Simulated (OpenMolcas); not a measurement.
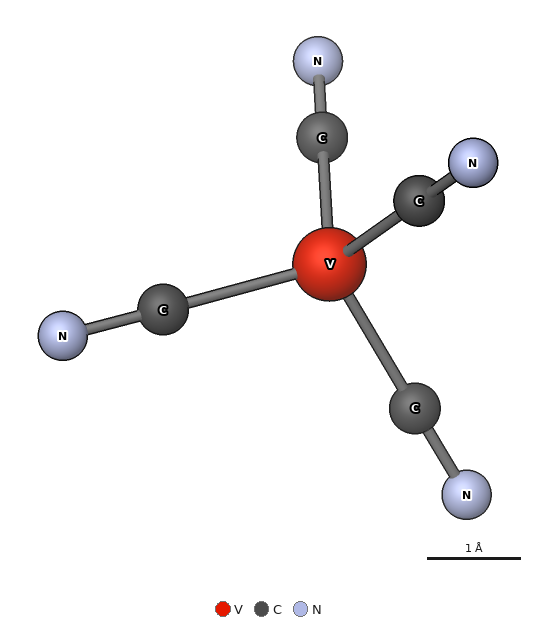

**Figure 1.** The input geometry (ball-and-stick view, seen at a tilt). Sticks mark near contacts. Bond lengths as drawn: C–N 1.17 Å and C–V 1.94 Å.

# Single-point calculation of C4N4V (charge −2) (part 1 of 4)

C4N4V, charge −2, multiplicity 2, computed with HF/ANO-RCC-MB, ROHF, DKH2 (OpenMolcas 26.06).

The geometry comes from this level: GFN2-xTB.

**Input**
```
&GATEWAY
 Coord
 9
 angstrom
 V        0.003690      -0.001240       0.005100
 C        0.005000      -0.009970       1.946470
 N       -0.003940      -0.016900       3.114540
 C        1.830640      -0.001180      -0.653050
 N        2.927480      -0.003890      -1.054600
 C       -0.908750       1.587570      -0.635250
 N       -1.456250       2.544660      -1.020590
 C       -0.920750      -1.576020      -0.652440
 N       -1.477120      -2.523030      -1.050200
 Basis=ANO-RCC-MB
 Group=NoSym

&SEWARD

&SCF
 UHF
 Charge=-2
 Spin=2
 PrOrbitals=1 1

&RASSCF
 FileOrb=$Project.UnaOrb
 Spin=2
 Nactel=1 0 0
 Inactive=38
 Ras2=1
 OutOrbitals=Canonical
 OrbListing=Nothing
```

Hardware: 1 thread of Arm Neoverse V1, 24 GiB of memory available, shared host.

Run as:
```bash
export MOLCAS_MEM=1860
pymolcas step1.input > step1.log
```

**What the program printed**
```
--- Start Module: gateway ---

                                              &GATEWAY

                       available to each process: 1.9 GB of memory, 1 thread

++    Symmetry information:
      ---------------------

                    Character Table for C1

                             E
                    a        1  x, y, xy, Rz, z, xz, Ry, yz, Rx, I
--

++    Basis set information:
      ----------------------

      Basis set label: V.ANO-RCC...4S3P1D.

      Electronic valence basis set:
      ------------------
      Associated Effective Charge  23.000000 au
      Associated Actual Charge     23.000000 au
      Nuclear Model: Point charge

      Shell  nPrim  nBasis  Cartesian Spherical Contaminant
         s      21       4        X
         p      15       3        X
         d      10       1                 X

      Basis set label: C.ANO-RCC...2S1P.

      Electronic valence basis set:
      ------------------
      Associated Effective Charge   6.000000 au
      Associated Actual Charge      6.000000 au
      Nuclear Model: Point charge

      Shell  nPrim  nBasis  Cartesian Spherical Contaminant
         s      14       2        X
         p       9       1        X

      Basis set label: N.ANO-RCC...2S1P.

      Electronic valence basis set:
      ------------------
      Associated Effective Charge   7.000000 au
      Associated Actual Charge      7.000000 au
      Nuclear Model: Point charge

      Shell  nPrim  nBasis  Cartesian Spherical Contaminant
         s      14       2        X
         p       9       1        X

      Basis set label: C.ANO-RCC...2S1P.

      Electronic valence basis set:
      ------------------
      Associated Effective Charge   6.000000 au
      Associated Actual Charge      6.000000 au
      Nuclear Model: Point charge

      Shell  nPrim  nBasis  Cartesian Spherical Contaminant
         s      14       2        X
         p       9       1        X

      Basis set label: N.ANO-RCC...2S1P.

      Electronic valence basis set:
      ------------------
      Associated Effective Charge   7.000000 au
      Associated Actual Charge      7.000000 au
      Nuclear Model: Point charge

      Shell  nPrim  nBasis  Cartesian Spherical Contaminant
         s      14       2        X
         p       9       1        X

      Basis set label: C.ANO-RCC...2S1P.

      Electronic valence basis set:
      ------------------
      Associated Effective Charge   6.000000 au
      Associated Actual Charge      6.000000 au
      Nuclear Model: Point charge

      Shell  nPrim  nBasis  Cartesian Spherical Contaminant
         s      14       2        X
         p       9       1        X

      Basis set label: N.ANO-RCC...2S1P.

      Electronic valence basis set:
      ------------------
      Associated Effective Charge   7.000000 au
      Associated Actual Charge      7.000000 au
      Nuclear Model: Point charge

      Shell  nPrim  nBasis  Cartesian Spherical Contaminant
         s      14       2        X
         p       9       1        X

      Basis set label: C.ANO-RCC...2S1P.

      Electronic valence basis set:
      ------------------
      Associated Effective Charge   6.000000 au
      Associated Actual Charge      6.000000 au
      Nuclear Model: Point charge

      Shell  nPrim  nBasis  Cartesian Spherical Contaminant
         s      14       2        X
         p       9       1        X

      Basis set label: N.ANO-RCC...2S1P.

      Electronic valence basis set:
      ------------------
      Associated Effective Charge   7.000000 au
      Associated Actual Charge      7.000000 au
      Nuclear Model: Point charge

      Shell  nPrim  nBasis  Cartesian Spherical Contaminant
         s      14       2        X
         p       9       1        X
--

++    Molecular structure info:
      -------------------------

                    ************************************************
                    **** Cartesian Coordinates / bohr, angstrom ****
                    ************************************************

     Center  Label                x              y              z                     x              y              z
        1      V1               0.006973      -0.002343       0.009638              0.003690      -0.001240       0.005100
        2      C2               0.009449      -0.018841       3.678295              0.005000      -0.009970       1.946470
        3      N3              -0.007446      -0.031936       5.885628             -0.003940      -0.016900       3.114540
        4      C4               3.459408      -0.002230      -1.234086              1.830640      -0.001180      -0.653050
        5      N5               5.532135      -0.007351      -1.992905              2.927480      -0.003890      -1.054600
        6      C6              -1.717289       3.000073      -1.200449             -0.908750       1.587570      -0.635250
        7      N7              -2.751914       4.808710      -1.928636             -1.456250       2.544660      -1.020590
        8      C8              -1.739965      -2.978246      -1.232933             -0.920750      -1.576020      -0.652440
        9      N9              -2.791352      -4.767836      -1.984590             -1.477120      -2.523030      -1.050200

                    ***************************************
                    *    InterNuclear Distances / bohr    *
                    ***************************************

               1 V1            2 C2            3 N3            4 C4            5 N5            6 C6
    1 V1       0.000000
    2 C2       3.668696        0.000000
    3 N3       5.876082        2.207436        0.000000
    4 C4       3.669626        6.002831        7.918982        0.000000
    5 N5       5.876872        7.915978        9.631139        2.207268        0.000000
    6 C6       3.667681        5.991460        7.894879        5.984408        7.888392        0.000000
    7 N7       5.874913        7.897344        9.593054        7.887209        9.582487        2.207233
    8 C8       3.667666        5.994889        7.896599        5.990840        7.892226        5.978450
    9 N9       5.875159        7.903525        9.597875        7.895965        9.588677        7.880919

               7 N7            8 C8            9 N9
    7 N7       0.000000
    8 C8       7.883193        0.000000
    9 N9       9.576791        2.207495        0.000000

                    *******************************************
                    *    InterNuclear Distances / angstrom    *
                    *******************************************

               1 V1            2 C2            3 N3            4 C4            5 N5            6 C6
    1 V1       0.000000
    2 C2       1.941390        0.000000
    3 N3       3.109489        1.168125        0.000000
    4 C4       1.941883        3.176561        4.190545        0.000000
    5 N5       3.109907        4.188955        5.096579        1.168036        0.000000
    6 C6       1.940853        3.170544        4.177790        3.166812        4.174357        0.000000
    7 N7       3.108870        4.179095        5.076425        4.173731        5.070834        1.168017
    8 C8       1.940845        3.172359        4.178700        3.170216        4.176386        3.163659
    9 N9       3.109000        4.182366        5.078977        4.178365        5.074109        4.170403

               7 N7            8 C8            9 N9
    7 N7       0.000000
    8 C8       4.171606        0.000000
    9 N9       5.067819        1.168156        0.000000
--

            Nuclear Potential Energy            466.71169925 au

--- Stop Module: gateway /rc=_RC_ALL_IS_WELL_ ---

--- Start Module: seward ---

                                              &SEWARD

                       available to each process: 1.9 GB of memory, 1 thread

               SEWARD will generate:
                  Multipole Moment integrals up to order  2
                  Kinetic Energy integrals
                  Nuclear Attraction integrals (point charge)
                  One-Electron Hamiltonian integrals
                  Velocity integrals
                  Relativistic Douglas-Kroll-Hess integrals:
                    - Parametrization         : EXP
                    - DKH order of Hamiltonian: 2
                    - DKH order of Properties : 0
                         - multipole moment operators
                         - electric potential operators
                         - contact operators
                  Orbital angular momentum around (  0.0015  -0.0006   0.0022 )
                  Velocity quadrupole around (  0.0015  -0.0006   0.0022 )
                  Atomic mean-field integrals
                  Two-Electron Repulsion integrals

                   Integrals are discarded if absolute value <: 1.00E-14
                   Integral cutoff threshold is set to       <: 1.00E-16

            Nuclear Potential Energy            466.71169925 au

      Basis set specifications :
      Symmetry species         a
      Basis functions           58

--- Stop Module: seward /rc=_RC_ALL_IS_WELL_ ---
--- Module seward spent 12 seconds ---

--- Start Module: scf ---

                                                &SCF

                       available to each process: 1.9 GB of memory, 1 thread

++    Input section:
      --------------

      Header of the integral files:

      Cartesian coordinates in angstrom:
      -----------------------------------------------------
      No.  Label        X            Y            Z
      -----------------------------------------------------
       1   V1         0.00369000  -0.00124000   0.00510000
       2   C2         0.00500000  -0.00997000   1.94647000
       3   N3        -0.00394000  -0.01690000   3.11454000
       4   C4         1.83064000  -0.00118000  -0.65305000
       5   N5         2.92748000  -0.00389000  -1.05460000
       6   C6        -0.90875000   1.58757000  -0.63525000
       7   N7        -1.45625000   2.54466000  -1.02059000
       8   C8        -0.92075000  -1.57602000  -0.65244000
       9   N9        -1.47712000  -2.52303000  -1.05020000
      -----------------------------------------------------
      Nuclear repulsion energy =  466.71169925
--

++    Orbital specifications:
      -----------------------

      Symmetry species               1
                                     a
      Frozen orbitals                0
      Start temperature = 0.500
      End temperature   = 0.010
      Temperature Factor= 0.460
      Deleted orbitals               0
      Total number of orbitals      58
      Number of basis functions     58
--

      Molecular charge                          -2.000

++    Optimization specifications:
      ----------------------------

      SCF Algorithm: Conventional USCF
      D(i)-D(i-1) density differences are used
      Number of density matrices in core                 5
      Maximum number of NDDO SCF iterations            400
      Maximum number of HF SCF iterations              400
      Threshold for SCF energy change             1.00E-09
      Threshold for density matrix                1.00E-04
      Threshold for Fock matrix                   1.50E-04
      Threshold for linear dependence             1.00E-09
      Threshold at which DIIS is turned on        1.50E-01
      Maximum depth in the DIIS procedure                5
      Maximum depth in the BFGS Hessian update          30
      Threshold at which QNR/C2DIIS is turned on  7.50E-02
      Threshold for Norm(delta) (QNR/C2DIIS)      1.00E-03
      All orbitals punched on: UHFORB
--

      Input vectors read from INPORB
      Orbital file label: *Guess orbitals

++ Convergence information
                               UHF SCF        iterations: Energy and convergence statistics

Iter     Tot. SCF        One-elec.       Two-elec.     Energy      Max Dij or  Max Fij      DNorm      TNorm      AccCon     Time
         Energy          Energy          Energy        Change      Delta Norm                                                in Sec.

 The total and one-electron energies are shifted by a value of      1000. a.u.

   1  -303.917245056 -1782.236661539  1011.607717236   0.00E+00    1.41E-01*   3.14E-01*    1.58E+01   2.11E+02   None         0.
   2  -310.068702161 -1719.019769787   942.239368378  -6.15E+00*   4.63E-01*   8.34E-01*    1.12E+01   2.02E+02   EDIIS        0.
   3  -294.107961516 -1863.300239038  1102.480578274   1.60E+01*   1.43E-01*   3.78E-01*    8.41E+00   2.22E+02   EDIIS        0.
   4  -316.557884179 -1755.054058862   971.784475435  -2.24E+01*   8.06E-02*   3.40E-02*    5.23E+00   2.06E+02   EDIIS        0.
   5  -316.828928298 -1758.625022348   975.084394802  -2.71E-01*   8.37E-02*   6.06E-02*    1.57E+00   2.07E+02   EDIIS        0.
   6  -316.971085727 -1756.708255819   973.025470845  -1.42E-01*   1.63E-01*   6.31E-02*    8.75E-01   2.06E+02   EDIIS        0.
   7  -317.089307827 -1761.543962620   977.742955546  -1.18E-01*   1.43E-01*   1.01E-01*    1.44E+00   2.07E+02   EDIIS        0.
   8  -317.102066265 -1757.788921061   973.975155549  -1.28E-02*   1.94E-01*   4.88E-02*    7.39E-01   2.06E+02   EDIIS        0.
   9  -317.126285323 -1760.740528604   976.902544034  -2.42E-02*   5.13E-02*   2.70E-02*    4.32E-01   2.07E+02   EDIIS        0.
  10  -317.127984542 -1759.250822541   975.411138751  -1.70E-03*   7.45E-02*   1.93E-02*    3.24E-01   2.07E+02   EDIIS        0.

       Fermi aufbau procedure completed!
      nOcc(alpha)=   39
      nOcc(beta) =   38
```

Timing: the OpenMolcas run behind this (9 atoms in its input) took 23 s of wall time on one thread of Arm Neoverse V1. The machine was shared, so the time is rough.
